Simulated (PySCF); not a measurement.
# Fe: excitation energies in ANO-RCC-VTZP, part 2 of 2

Wanted: the excitation energy of iron, up a ladder of methods.

PySCF 2.14.0; ANO-RCC-VTZP, scalar relativity by spin-free X2C-1e. The scripts are equivalent inputs of a driver's runs. Earlier steps stand in the parts before.

### Step 4. Fe [Ar] 3d6 4s1 5s1

#### UHF

File input.py:

```python
from pyscf import gto, scf, dft, mp, cc
import basis_set_exchange as bse
mol = gto.M(atom="Fe 0 0 0", charge=0, spin=6, symmetry="D2h",
            basis=gto.basis.parse(bse.get_basis("ANO-RCC-VTZP", elements=["Fe"], fmt="nwchem")),
            nucmod="G")
mf = scf.UHF(mol).sfx2c1e()
mf.irrep_nelec = {'Ag': (7, 3), 'B1g': (1, 1), 'B2g': (1, 0), 'B3g': (1, 0), 'B1u': (2, 2), 'B2u': (2, 2), 'B3u': (2, 2)}
mf.kernel()
```

Standard output:

```text
damping factor = 0
level_shift factor = 0
DIIS = <class 'pyscf.scf.diis.CDIIS'>
diis_start_cycle = 1
diis_space = 10
diis_damp = 0
SCF conv_tol = 1e-09
SCF conv_tol_grad = None
number electrons alpha = 16  beta = 10
cycle= 1 E= -1271.1963603926  delta_E= -0.00491  |g|= 0.0259  |ddm|= 0.0385
cycle= 2 E= -1271.19648703199  delta_E= -0.000127  |g|= 0.00514  |ddm|= 0.00885
cycle= 3 E= -1271.19649689315  delta_E= -9.86e-06  |g|= 0.00114  |ddm|= 0.00412
cycle= 4 E= -1271.19649760156  delta_E= -7.08e-07  |g|= 0.000551  |ddm|= 0.00105
cycle= 5 E= -1271.19649783422  delta_E= -2.33e-07  |g|= 9.13e-05  |ddm|= 0.000882
cycle= 6 E= -1271.19649784102  delta_E= -6.8e-09  |g|= 1.18e-05  |ddm|= 0.000157
cycle= 7 E= -1271.19649784117  delta_E= -1.46e-10  |g|= 2.07e-06  |ddm|= 1.89e-05
converged SCF energy = -1271.19649784117  <S^2> = 12.002424  2S+1 = 7.0006925
```

It used 0.5 s of CPU time after the integrals (shared host).

The occupied shells:

| shell | electrons | mean orbital energy (eV) | spread (eV) | rms radius (bohr) |
| --- | --- | --- | --- | --- |
| 1s α | 1 | -7179.7 | 0 | 0.0675 |
| 1s β | 1 | -7179.5 | 0 | 0.0675 |
| 2s α | 1 | -888.89 | 0 | 0.288 |
| 2s β | 1 | -885.51 | 0 | 0.288 |
| 2p α | 3 | -754.63 | 0.906 | 0.260 |
| 2p β | 3 | -751.39 | 0.006 | 0.260 |
| 3s α | 1 | -125.13 | 0 | 0.871 |
| 3s β | 1 | -115.25 | 0 | 0.871 |
| 3p α | 3 | -85.456 | 2.047 | 0.936 |
| 3p β | 3 | -73.814 | 1.539 | 0.936 |
| 3d α | 5 | -22.916 | 2.394 | 1.22 |
| 3d β | 1 | -17.365 | 0 | 1.22 |
| 4s α | 1 | -11.954 | 0 | 2.98 |
| 5s α | 1 | -2.349 | 0 | 9.07 |

⟨S²⟩ = 12.002, ⟨L²⟩ = 6.02.

Spin-orbit constants on these orbitals (cm⁻¹; bare nucleus, screened nucleus, mean field): 3d 768.2, 472.7, n/a. To first order in LS coupling the lowest level has J = 5 and lies 0.0586 eV below the centre of the term.

#### LDA

input.py, as changed from the run before:

```diff
@@ -5,3 +5,3 @@
             nucmod="G")
-mf = scf.UHF(mol).sfx2c1e()
+mf = dft.UKS(mol, xc="LDA,VWN").sfx2c1e()
 mf.irrep_nelec = {'Ag': (7, 3), 'B1g': (1, 1), 'B2g': (1, 0), 'B3g': (1, 0), 'B1u': (2, 2), 'B2u': (2, 2), 'B3u': (2, 2)}
```

Standard output:

```text
damping factor = 0
level_shift factor = 0
DIIS = <class 'pyscf.scf.diis.CDIIS'>
diis_start_cycle = 1
diis_space = 10
diis_damp = 0
SCF conv_tol = 1e-09
SCF conv_tol_grad = None
number electrons alpha = 16  beta = 10
XC functionals = LDA,VWN
    P. A. M. Dirac.,  Math. Proc. Cambridge Philos. Soc. 26, 376 (1930)
    F. Bloch.,  Z. Phys. 57, 545 (1929)
    S. H. Vosko, L. Wilk, and M. Nusair.,  Can. J. Phys. 58, 1200 (1980)
cycle= 1 E= -1269.86129611617  delta_E= -0.0141  |g|= 0.133  |ddm|= 0.268
cycle= 2 E= -1269.85460599235  delta_E= 0.00669  |g|= 0.231  |ddm|= 0.157
cycle= 3 E= -1269.86537576799  delta_E= -0.0108  |g|= 0.00788  |ddm|= 0.0865
cycle= 4 E= -1269.86539404587  delta_E= -1.83e-05  |g|= 0.000385  |ddm|= 0.00551
cycle= 5 E= -1269.86539407692  delta_E= -3.11e-08  |g|= 9.97e-06  |ddm|= 0.000162
cycle= 6 E= -1269.86539407697  delta_E= -4.3e-11  |g|= 3.97e-07  |ddm|= 9.2e-06
converged SCF energy = -1269.86539407697  <S^2> = 12.001089  2S+1 = 7.0003112
```

It used 0.63 s of CPU time after the integrals (shared host).

#### PBE

input.py, as changed from the run before:

```diff
@@ -5,3 +5,3 @@
             nucmod="G")
-mf = dft.UKS(mol, xc="LDA,VWN").sfx2c1e()
+mf = dft.UKS(mol, xc="PBE").sfx2c1e()
 mf.irrep_nelec = {'Ag': (7, 3), 'B1g': (1, 1), 'B2g': (1, 0), 'B3g': (1, 0), 'B1u': (2, 2), 'B2u': (2, 2), 'B3u': (2, 2)}
```

Standard output:

```text
damping factor = 0
level_shift factor = 0
DIIS = <class 'pyscf.scf.diis.CDIIS'>
diis_start_cycle = 1
diis_space = 10
diis_damp = 0
SCF conv_tol = 1e-09
SCF conv_tol_grad = None
number electrons alpha = 16  beta = 10
XC functionals = PBE
    J. P. Perdew, K. Burke, and M. Ernzerhof.,  Phys. Rev. Lett. 77, 3865 (1996)
    J. P. Perdew, K. Burke, and M. Ernzerhof.,  Phys. Rev. Lett. 78, 1396 (1997)
    J. P. Perdew, K. Burke, and M. Ernzerhof.,  Phys. Rev. Lett. 77, 3865 (1996)
    J. P. Perdew, K. Burke, and M. Ernzerhof.,  Phys. Rev. Lett. 78, 1396 (1997)
cycle= 1 E= -1272.1842636114  delta_E= -0.0116  |g|= 0.112  |ddm|= 0.224
cycle= 2 E= -1272.17989495188  delta_E= 0.00437  |g|= 0.19  |ddm|= 0.135
cycle= 3 E= -1272.18722396226  delta_E= -0.00733  |g|= 0.00656  |ddm|= 0.0709
cycle= 4 E= -1272.18723656088  delta_E= -1.26e-05  |g|= 0.000347  |ddm|= 0.00418
cycle= 5 E= -1272.18723662108  delta_E= -6.02e-08  |g|= 2.38e-05  |ddm|= 0.000773
cycle= 6 E= -1272.18723662169  delta_E= -6.08e-10  |g|= 5.2e-06  |ddm|= 9.15e-05
converged SCF energy = -1272.18723662169  <S^2> = 12.000696  2S+1 = 7.0001989
```

It used 1.2 s of CPU time after the integrals (shared host).

#### PBE0

input.py, as changed from the run before:

```diff
@@ -5,3 +5,3 @@
             nucmod="G")
-mf = dft.UKS(mol, xc="PBE").sfx2c1e()
+mf = dft.UKS(mol, xc="PBE0").sfx2c1e()
 mf.irrep_nelec = {'Ag': (7, 3), 'B1g': (1, 1), 'B2g': (1, 0), 'B3g': (1, 0), 'B1u': (2, 2), 'B2u': (2, 2), 'B3u': (2, 2)}
```

Standard output:

```text
damping factor = 0
level_shift factor = 0
DIIS = <class 'pyscf.scf.diis.CDIIS'>
diis_start_cycle = 1
diis_space = 10
diis_damp = 0
SCF conv_tol = 1e-09
SCF conv_tol_grad = None
number electrons alpha = 16  beta = 10
XC functionals = PBE0
    C. Adamo and V. Barone.,  J. Chem. Phys. 110, 6158 (1999)
    M. Ernzerhof and G. E. Scuseria.,  J. Chem. Phys. 110, 5029 (1999)
cycle= 1 E= -1272.20851316356  delta_E= -0.00811  |g|= 0.047  |ddm|= 0.132
cycle= 2 E= -1272.20839100854  delta_E= 0.000122  |g|= 0.057  |ddm|= 0.0468
cycle= 3 E= -1272.20901517017  delta_E= -0.000624  |g|= 0.0021  |ddm|= 0.0204
cycle= 4 E= -1272.20901789851  delta_E= -2.73e-06  |g|= 0.000387  |ddm|= 0.0042
cycle= 5 E= -1272.20901813313  delta_E= -2.35e-07  |g|= 2.67e-05  |ddm|= 0.00166
cycle= 6 E= -1272.20901813632  delta_E= -3.19e-09  |g|= 3.77e-06  |ddm|= 0.000215
cycle= 7 E= -1272.20901813636  delta_E= -3.5e-11  |g|= 9.33e-07  |ddm|= 2.18e-05
converged SCF energy = -1272.20901813636  <S^2> = 12.001021  2S+1 = 7.0002916
```

It used 1.4 s of CPU time after the integrals (shared host).

#### r2SCAN

input.py, as changed from the run before:

```diff
@@ -5,3 +5,3 @@
             nucmod="G")
-mf = dft.UKS(mol, xc="PBE0").sfx2c1e()
+mf = dft.UKS(mol, xc="R2SCAN").sfx2c1e()
 mf.irrep_nelec = {'Ag': (7, 3), 'B1g': (1, 1), 'B2g': (1, 0), 'B3g': (1, 0), 'B1u': (2, 2), 'B2u': (2, 2), 'B3u': (2, 2)}
```

Standard output:

```text
damping factor = 0
level_shift factor = 0
DIIS = <class 'pyscf.scf.diis.CDIIS'>
diis_start_cycle = 1
diis_space = 10
diis_damp = 0
SCF conv_tol = 1e-09
SCF conv_tol_grad = None
number electrons alpha = 16  beta = 10
XC functionals = R2SCAN
    J. W. Furness, A. D. Kaplan, J. Ning, J. P. Perdew, and J. Sun.,  J. Phys. Chem. Lett. 11, 8208-8215 (2020)
    J. W. Furness, A. D. Kaplan, J. Ning, J. P. Perdew, and J. Sun.,  J. Phys. Chem. Lett. 11, 9248-9248 (2020)
    J. W. Furness, A. D. Kaplan, J. Ning, J. P. Perdew, and J. Sun.,  J. Phys. Chem. Lett. 11, 8208-8215 (2020)
    J. W. Furness, A. D. Kaplan, J. Ning, J. P. Perdew, and J. Sun.,  J. Phys. Chem. Lett. 11, 9248-9248 (2020)
cycle= 1 E= -1272.39214789188  delta_E= -0.01  |g|= 0.0778  |ddm|= 0.192
cycle= 2 E= -1272.39073394338  delta_E= 0.00141  |g|= 0.116  |ddm|= 0.0788
cycle= 3 E= -1272.39344420457  delta_E= -0.00271  |g|= 0.0017  |ddm|= 0.0443
cycle= 4 E= -1272.39344502192  delta_E= -8.17e-07  |g|= 0.000434  |ddm|= 0.00131
cycle= 5 E= -1272.3934450695  delta_E= -4.76e-08  |g|= 1.28e-05  |ddm|= 0.000242
cycle= 6 E= -1272.39344506956  delta_E= -5.91e-11  |g|= 7.11e-07  |ddm|= 9.31e-06
converged SCF energy = -1272.39344506956  <S^2> = 12.001035  2S+1 = 7.0002957
```

CPU time 2.7 s on a shared host, the integrals not counted.

#### LC-wPBE

input.py, as changed from the run before:

```diff
@@ -5,3 +5,3 @@
             nucmod="G")
-mf = dft.UKS(mol, xc="R2SCAN").sfx2c1e()
+mf = dft.UKS(mol, xc="LC_WPBE").sfx2c1e()
 mf.irrep_nelec = {'Ag': (7, 3), 'B1g': (1, 1), 'B2g': (1, 0), 'B3g': (1, 0), 'B1u': (2, 2), 'B2u': (2, 2), 'B3u': (2, 2)}
```

Standard output:

```text
damping factor = 0
level_shift factor = 0
DIIS = <class 'pyscf.scf.diis.CDIIS'>
diis_start_cycle = 1
diis_space = 10
diis_damp = 0
SCF conv_tol = 1e-09
SCF conv_tol_grad = None
number electrons alpha = 16  beta = 10
XC functionals = LC_WPBE
    O. A. Vydrov and G. E. Scuseria.,  J. Chem. Phys. 125, 234109 (2006)
cycle= 1 E= -1272.23598869588  delta_E= -0.0108  |g|= 0.0477  |ddm|= 0.118
cycle= 2 E= -1272.23630658522  delta_E= -0.000318  |g|= 0.0404  |ddm|= 0.0352
cycle= 3 E= -1272.2366134197  delta_E= -0.000307  |g|= 0.00581  |ddm|= 0.0149
cycle= 4 E= -1272.23663302108  delta_E= -1.96e-05  |g|= 0.000663  |ddm|= 0.00871
cycle= 5 E= -1272.23663467092  delta_E= -1.65e-06  |g|= 0.000179  |ddm|= 0.00347
cycle= 6 E= -1272.23663487431  delta_E= -2.03e-07  |g|= 3.78e-05  |ddm|= 0.00152
cycle= 7 E= -1272.23663488509  delta_E= -1.08e-08  |g|= 5.92e-06  |ddm|= 0.000393
cycle= 8 E= -1272.23663488525  delta_E= -1.6e-10  |g|= 1.35e-06  |ddm|= 4.69e-05
converged SCF energy = -1272.23663488525  <S^2> = 12.000755  2S+1 = 7.0002157
```

CPU time 8.1 s on a shared host, the integrals not counted.

#### B97-3

input.py, as changed from the run before:

```diff
@@ -5,3 +5,3 @@
             nucmod="G")
-mf = dft.UKS(mol, xc="LC_WPBE").sfx2c1e()
+mf = dft.UKS(mol, xc="HYB_GGA_XC_B97_3").sfx2c1e()
 mf.irrep_nelec = {'Ag': (7, 3), 'B1g': (1, 1), 'B2g': (1, 0), 'B3g': (1, 0), 'B1u': (2, 2), 'B2u': (2, 2), 'B3u': (2, 2)}
```

Standard output:

```text
damping factor = 0
level_shift factor = 0
DIIS = <class 'pyscf.scf.diis.CDIIS'>
diis_start_cycle = 1
diis_space = 10
diis_damp = 0
SCF conv_tol = 1e-09
SCF conv_tol_grad = None
number electrons alpha = 16  beta = 10
XC functionals = HYB_GGA_XC_B97_3
    T. W. Keal and D. J. Tozer.,  J. Chem. Phys. 123, 121103 (2005)
cycle= 1 E= -1272.27107510736  delta_E= -0.00713  |g|= 0.0363  |ddm|= 0.111
cycle= 2 E= -1272.27103817096  delta_E= 3.69e-05  |g|= 0.0413  |ddm|= 0.0327
cycle= 3 E= -1272.27136211293  delta_E= -0.000324  |g|= 0.00244  |ddm|= 0.015
cycle= 4 E= -1272.27136433242  delta_E= -2.22e-06  |g|= 0.000302  |ddm|= 0.00328
cycle= 5 E= -1272.27136451088  delta_E= -1.78e-07  |g|= 3.54e-05  |ddm|= 0.00141
cycle= 6 E= -1272.2713645196  delta_E= -8.72e-09  |g|= 5.44e-06  |ddm|= 0.000363
cycle= 7 E= -1272.27136451977  delta_E= -1.76e-10  |g|= 6.84e-07  |ddm|= 5.72e-05
converged SCF energy = -1272.27136451977  <S^2> = 12.001754  2S+1 = 7.0005011
```

CPU time 2.4 s on a shared host, the integrals not counted.

#### wB97X

input.py, as changed from the run before:

```diff
@@ -5,3 +5,3 @@
             nucmod="G")
-mf = dft.UKS(mol, xc="HYB_GGA_XC_B97_3").sfx2c1e()
+mf = dft.UKS(mol, xc="WB97X").sfx2c1e()
 mf.irrep_nelec = {'Ag': (7, 3), 'B1g': (1, 1), 'B2g': (1, 0), 'B3g': (1, 0), 'B1u': (2, 2), 'B2u': (2, 2), 'B3u': (2, 2)}
```

Standard output:

```text
damping factor = 0
level_shift factor = 0
DIIS = <class 'pyscf.scf.diis.CDIIS'>
diis_start_cycle = 1
diis_space = 10
diis_damp = 0
SCF conv_tol = 1e-09
SCF conv_tol_grad = None
number electrons alpha = 16  beta = 10
XC functionals = WB97X
    J.-D. Chai and M. Head-Gordon.,  J. Chem. Phys. 128, 084106 (2008)
cycle= 1 E= -1272.42401464439  delta_E= -0.00763  |g|= 0.0263  |ddm|= 0.0934
cycle= 2 E= -1272.42421431193  delta_E= -0.0002  |g|= 0.0168  |ddm|= 0.0204
cycle= 3 E= -1272.4242713838  delta_E= -5.71e-05  |g|= 0.00524  |ddm|= 0.00775
cycle= 4 E= -1272.42427974326  delta_E= -8.36e-06  |g|= 0.000394  |ddm|= 0.00363
cycle= 5 E= -1272.42428007743  delta_E= -3.34e-07  |g|= 8.49e-05  |ddm|= 0.00114
cycle= 6 E= -1272.42428011674  delta_E= -3.93e-08  |g|= 4.12e-05  |ddm|= 0.000497
cycle= 7 E= -1272.42428013818  delta_E= -2.14e-08  |g|= 2.06e-05  |ddm|= 0.000508
cycle= 8 E= -1272.42428014542  delta_E= -7.24e-09  |g|= 5.25e-06  |ddm|= 0.000429
cycle= 9 E= -1272.42428014572  delta_E= -2.94e-10  |g|= 8.3e-07  |ddm|= 9.55e-05
converged SCF energy = -1272.42428014572  <S^2> = 12.001351  2S+1 = 7.0003861
```

CPU time 9 s on a shared host, the integrals not counted.

#### MP2 (valence)

input.py, as changed from the run before:

```diff
@@ -5,4 +5,5 @@
             nucmod="G")
-mf = dft.UKS(mol, xc="WB97X").sfx2c1e()
+mf = scf.UHF(mol).sfx2c1e()
 mf.irrep_nelec = {'Ag': (7, 3), 'B1g': (1, 1), 'B2g': (1, 0), 'B3g': (1, 0), 'B1u': (2, 2), 'B2u': (2, 2), 'B3u': (2, 2)}
 mf.kernel()
+mp.UMP2(mf, frozen=9).kernel()
```

This step left no log, only its results.

It used 0.11 s of CPU time after the integrals (shared host).

With 8 electrons correlated, the MP2 correlation energy is -0.14460 hartree (-0.08729 same spin, -0.05731 opposite spin); the SCS form gives -0.09787. Largest pairs of shells: 3d-3d -0.1269, 3d-4s -0.0148, 3d-5s -0.0015, 4s-5s -0.0014, 4s-4s 0.0000.

### Step 5. Fe [Ar] 3d6 4s1 5s1, continued

#### MP2 (valence and next inner shell)

Edit input.py of step 4 so:

```diff
@@ -8,2 +8,2 @@
 mf.kernel()
-mp.UMP2(mf, frozen=9).kernel()
+mp.UMP2(mf, frozen=5).kernel()
```

This step left no log, only its results.

It used 0.12 s of CPU time after the integrals (shared host).

With 16 electrons correlated, the MP2 correlation energy is -0.45717 hartree (-0.16828 same spin, -0.28890 opposite spin); the SCS form gives -0.40277. Largest pairs of shells: 3p-3d -0.1891, 3d-3d -0.1269, 3p-3p -0.0702, 3s-3p -0.0218, 3s-3d -0.0195.

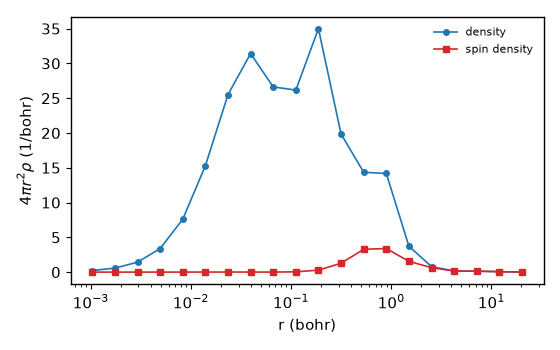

Radial density 4πr²ρ of Fe at UHF, at 20 stored radii joined by straight lines.

### Step 6. How the shells move

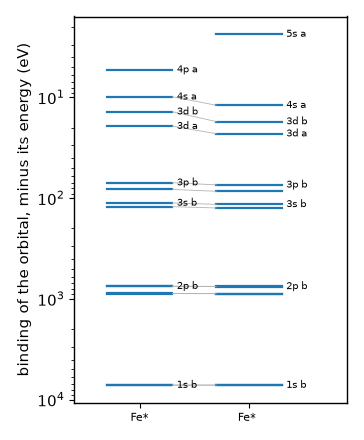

Hartree-Fock orbital energies of the states on a logarithmic scale (a, b: spin up and down; * marks an excited configuration).

### Step 7. The energy differences

Excitation energy: Fe [Ar] 3d6 4s2 (5D) → Fe [Ar] 3d6 4s1 4p1 (high-spin determinant).

| method | value (eV) |
| --- | --- |
| UHF | 1.327 |
| LDA | 2.772 |
| PBE | 2.551 |
| PBE0 | 2.342 |
| LC-wPBE | 2.003 |
| B97-3 | 2.955 |
| wB97X | 3.172 |
| MP2 (valence) | 2.131 |
| SCS-MP2 (valence) | 2.389 |
| MP2 (valence and next inner shell) | 2.200 |
| SCS-MP2 (valence and next inner shell) | 2.379 |

A first-order spin-orbit estimate (lowest level to lowest level, LS coupling) adds 0.019 eV. The determinant of Fe mixes LS terms, which raises its energy at the Hartree-Fock and MP2 levels.

Excitation energy: Fe [Ar] 3d6 4s2 (5D) → Fe [Ar] 3d6 4s1 5s1 (7D).

| method | value (eV) |
| --- | --- |
| UHF | 4.092 |
| LDA | 5.499 |
| PBE | 5.200 |
| PBE0 | 5.043 |
| LC-wPBE | 4.966 |
| B97-3 | 5.621 |
| wB97X | 5.890 |
| MP2 (valence) | 5.008 |
| SCS-MP2 (valence) | 5.210 |
| MP2 (valence and next inner shell) | 5.078 |
| SCS-MP2 (valence and next inner shell) | 5.198 |

The differences also use runs on Fe [Ar] 3d6 4s2 (5D), which are not shown here.

### Step 8. Results

The summary covers parts 1 to 2.

| quantity | value |
| --- | --- |
| excitation energy, Fe → [Ar] 3d6 4s1 4p1 | UHF 1.327, MP2 (valence and next inner shell) 2.200 eV |
| excitation energy, Fe → [Ar] 3d6 4s1 5s1 | UHF 4.092, MP2 (valence and next inner shell) 5.078 eV |

In words: For the first difference the methods span 1.844 eV, from UHF (1.327) to wB97X (3.172). No reference value is at hand in this session. The basis is finite, and no extrapolation was made.
